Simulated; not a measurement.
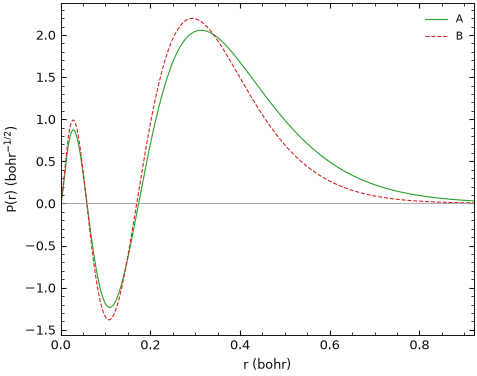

Two charge states of plutonium were computed: Pu³⁴⁺ in [Kr] 4d10 4f14; Pu⁵⁷⁺ in [Kr] 4d1 (high spin). Theory: scalar-relativistic Kohn-Sham, PBEsol, spin-polarised, spherical densities, finite nucleus (computed with the in-house radial solver).

The plot shows P(r) = r R(r) of the 4p down orbital in both runs (large components where relativistic).

> Which curve belongs to which run?

A is Pu³⁴⁺ in [Kr] 4d10 4f14 (⟨r⟩ = 0.329 bohr, eigenvalue −2140 eV); B is Pu⁵⁷⁺ in [Kr] 4d1 (high spin) (⟨r⟩ = 0.297 bohr, eigenvalue −3815 eV). Fewer electrons screen less, so the orbital shrinks.

Timing: of two timed runs behind this, the shorter took 0.18 s of wall time and the longer 0.2 s, on one thread (processor not recorded).
